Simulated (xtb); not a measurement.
Frequency calculation, with input and output: CH5GeO2 (part 1 of 2)

The run: frequency calculation of CH5GeO2, multiplicity 2. Method and program: GFN2-xTB (xtb 6.7.1 later snapshot).

The geometry was optimised with GFN2-xTB.

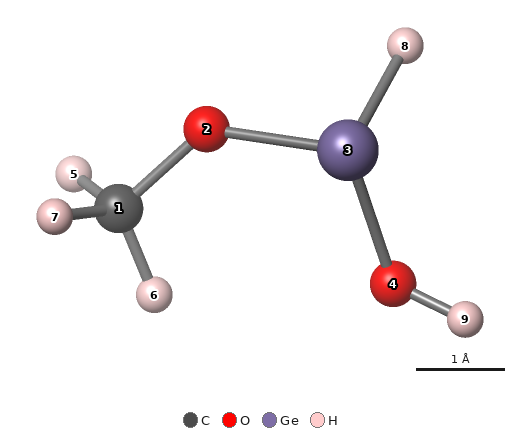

Figure 1. The structure (ball-and-stick view, seen at a tilt; atoms are numbered from 1 in the order of the input). Sticks mark near contacts.

Input file (geom.xyz):
```
9

C      0.45235700     0.89017200    -1.09553800
O      0.55116300    -0.43578300    -0.66907300
Ge     0.37866800    -1.17478900     0.94916000
O     -0.97604500    -0.19600200     1.62820300
H      0.04701200     0.88016300    -2.11143700
H     -0.21331500     1.47264700    -0.45484300
H      1.43912600     1.36313000    -1.12232200
H     -0.34577300    -2.50749000     0.32697400
H     -1.24479100    -0.33834700     2.53167500
```

File .CHRG:
```
0
```

File .UHF:
```
1
```

Run on 1 thread of Arm Neoverse V1, 24 GiB of memory available, shared host.

Command:
```bash
xtb geom.xyz --ptb --hess --raman > xtb.out
```

Log:
```
* xtb version 6.7.1
   ID    Z sym.   atoms
    1    6 C      1
    2    8 O      2, 4
    3   32 Ge     3
    4    1 H      5-9

           -------------------------------------------------
          |                Calculation Setup                |
           -------------------------------------------------

          program call               : xtb geom.xyz --ptb --hess --raman
          coordinate file            : geom.xyz
          omp threads                :                     1

           -------------------------------------------------
          |                 G F N 2 - x T B                 |
           -------------------------------------------------

      * Hamiltonian:
        H0-scaling (s, p, d)           1.850000    2.230000    2.230000
        zeta-weighting                 0.500000
      * Dispersion:
        s8                             2.700000
        a1                             0.520000
        a2                             5.000000
        s9                             5.000000
      * Repulsion:
        kExp                           1.500000    1.000000
        rExp                           1.000000
      * Coulomb:
        alpha                          2.000000
        third order                    shell-resolved
        anisotropic                    true
        a3                             3.000000
        a5                             4.000000
        cn-shift                       1.200000
        cn-exp                         4.000000
        max-rad                        5.000000

          ...................................................
          :                      SETUP                      :
          :.................................................:
          :  # basis functions                  27          :
          :  # atomic orbitals                  26          :
          :  # shells                           14          :
          :  # electrons                        25          :
          :  max. iterations                   250          :
          :  Hamiltonian                  GFN2-xTB          :
          :  restarted?                      false          :
          :  GBSA solvation                  false          :
          :  PC potential                    false          :
          :  electronic temp.          300.0000000     K    :
          :  accuracy                    1.0000000          :
          :  -> integral cutoff          0.2500000E+02      :
          :  -> integral neglect         0.1000000E-07      :
          :  -> SCF convergence          0.1000000E-05 Eh   :
          :  -> wf. convergence          0.1000000E-03 e    :
          :  Broyden damping             0.4000000          :
          :  net charge                          0          :
          :  unpaired electrons                  1          :
          ...................................................

 iter      E             dE          RMSdq      gap      omega  full diag
   1    -14.3630874 -0.143631E+02  0.592E+00    4.61       0.0  T
   2    -14.4567045 -0.936171E-01  0.895E+00    6.37       1.0  T
   3    -14.7368686 -0.280164E+00  0.586E+00    6.31       1.0  T
   4    -14.8340696 -0.972010E-01  0.123E+00    5.99       1.0  T
   5    -14.8380793 -0.400965E-02  0.506E-01    5.97       1.0  T
   6    -14.8383548 -0.275472E-03  0.287E-01    5.95       1.0  T
   7    -14.8385426 -0.187888E-03  0.114E-01    5.98       1.0  T
   8    -14.8385633 -0.206678E-04  0.167E-02    5.98       2.0  T
   9    -14.8385634 -0.923066E-07  0.143E-02    5.99       2.3  T
  10    -14.8385642 -0.755922E-06  0.277E-03    5.98      12.0  T
  11    -14.8385642 -0.988964E-08  0.103E-03    5.98      32.3  T
  12    -14.8385642 -0.220521E-08  0.382E-04    5.98      87.2  T
  13    -14.8385642 -0.176936E-09  0.153E-04    5.98     218.0  T

   *** convergence criteria satisfied after 13 iterations ***

         #    Occupation            Energy/Eh            Energy/eV
      -------------------------------------------------------------
         1        2.0000           -0.6845200             -18.6267
       ...           ...                  ...                  ...
         7        2.0000           -0.5167600             -14.0618
         8        2.0000           -0.5130924             -13.9620
         9        2.0000           -0.4664161             -12.6918
        10        2.0000           -0.4486518             -12.2084
        11        2.0000           -0.4256285             -11.5819
        12        2.0000           -0.4161745             -11.3247
        13        1.0000           -0.3512331              -9.5575 (HOMO)
        14                         -0.1313052              -3.5730 (LUMO)
        15                         -0.1124313              -3.0594
        16                         -0.0036922              -0.1005
        17                          0.0517047               1.4070
        18                          0.0664483               1.8082
       ...                                ...                  ...
        26                          0.8076073              21.9761
      -------------------------------------------------------------
                  HL-Gap            0.2199279 Eh            5.9845 eV
             Fermi-level           -0.3124865 Eh           -8.5032 eV

 SCC (total)                   0 d,  0 h,  0 min,  0.004 sec
 SCC setup                      ...        0 min,  0.000 sec (  1.422%)
 Dispersion                     ...        0 min,  0.000 sec (  0.775%)
 classical contributions        ...        0 min,  0.000 sec (  0.154%)
 integral evaluation            ...        0 min,  0.001 sec ( 12.259%)
 iterations                     ...        0 min,  0.003 sec ( 60.654%)
 molecular gradient             ...        0 min,  0.001 sec ( 22.329%)
 printout                       ...        0 min,  0.000 sec (  2.080%)

         :::::::::::::::::::::::::::::::::::::::::::::::::::::
         ::                     SUMMARY                     ::
         :::::::::::::::::::::::::::::::::::::::::::::::::::::
         :: total energy             -14.755868994234 Eh    ::
         :: gradient norm              0.000047842470 Eh/a0 ::
         :: HOMO-LUMO gap              5.984541835693 eV    ::
         ::.................................................::
         :: SCC energy               -14.838561704326 Eh    ::
         :: -> isotropic ES            0.033598564163 Eh    ::
         :: -> anisotropic ES         -0.000436485610 Eh    ::
         :: -> anisotropic XC          0.001570494995 Eh    ::
         :: -> dispersion             -0.004156155760 Eh    ::
         :: repulsion energy           0.082692710092 Eh    ::
         :: add. restraining           0.000000000000 Eh    ::
         :: total charge              -0.000000000000 e     ::
         :::::::::::::::::::::::::::::::::::::::::::::::::::::

           -------------------------------------------------
          |                Numerical Hessian                |
           -------------------------------------------------
step length          :   0.00500
SCC accuracy         :   0.30000
Hessian scale factor :   1.00000
frozen atoms in %    :   0.00000    0
RMS gradient         :   0.00005
estimated CPU  time      0.00 min
Hessian matrix computed using GFN2-xTB.

           -------------------------------------------------
          |                      P T B                      |
           -------------------------------------------------

                              @@@ @

Calculating vibrational intensities using PTB ...
estimated CPU  time      0.02 min
... done.

writing file <hessian>, containing the non-mass-weighted Hessian matrix in atomic units (Eₕ/Bohr²).

 projected vibrational frequencies (cm⁻¹)
eigval :       -0.00    -0.00     0.00     0.00     0.00     0.00
eigval :       84.76   105.92   163.20   256.83   260.52   418.90
eigval :      474.79   489.96   499.61   686.55  1063.66  1104.67
eigval :     1123.16  1141.47  1404.11  1468.18  1471.84  2919.55
eigval :     2938.73  2953.28  3681.05
           -------------------------------------------------
          |                Property Printout                |
           -------------------------------------------------

    * Orbital Energies and Occupations

         #    Occupation            Energy/Eh            Energy/eV
      -------------------------------------------------------------
         1        2.0000           -0.6845199             -18.6267
         2        2.0000           -0.6724727             -18.2989
         3        2.0000           -0.6373045             -17.3419
         4        2.0000           -0.5922054             -16.1147
         5        2.0000           -0.5411952             -14.7267
         6        2.0000           -0.5222672             -14.2116
         7        2.0000           -0.5167603             -14.0618
         8        2.0000           -0.5130927             -13.9620
         9        2.0000           -0.4664167             -12.6918
        10        2.0000           -0.4486521             -12.2084
        11        2.0000           -0.4256287             -11.5819
        12        2.0000           -0.4161748             -11.3247
        13        1.0000           -0.3512329              -9.5575 (HOMO)
        14                         -0.1313044              -3.5730 (LUMO)
        15                         -0.1124307              -3.0594
        16                         -0.0036919              -0.1005
        17                          0.0517057               1.4070
        18                          0.0664491               1.8082
        19                          0.1022718               2.7830
        20                          0.1494483               4.0667
        21                          0.1767790               4.8104
        22                          0.2153532               5.8601
        23                          0.2707210               7.3667
        24                          0.3045796               8.2880
       ...                                ...                  ...
        26                          0.8076081              21.9761
      -------------------------------------------------------------
                  HL-Gap            0.2199284 Eh            5.9846 eV
             Fermi-level           -0.3124863 Eh           -8.5032 eV

     #   Z          covCN         q      C6AA      α(0)
     1   6          3.646     0.050    20.054     6.436
     2   8          1.629    -0.350    19.922     6.025
     3  32          2.447     0.330   219.233    29.290
     4   8          1.582    -0.479    22.498     6.401
     5   1          0.924     0.054     2.271     2.356
     6   1          0.924     0.046     2.373     2.409
     7   1          0.924     0.037     2.484     2.465
     8   1          0.870     0.010     2.899     2.666
     9   1          0.807     0.302     0.715     1.328

 Mol. C6AA /au·bohr⁶  :       1240.600322
 Mol. C8AA /au·bohr⁸  :      52771.596446
 Mol. α(0) /au        :         59.375063

Wiberg/Mayer (AO) data.
largest (>0.10) Wiberg bond orders for each atom

 ---------------------------------------------------------------------------
     #   Z sym  total        # sym  WBO       # sym  WBO       # sym  WBO
```
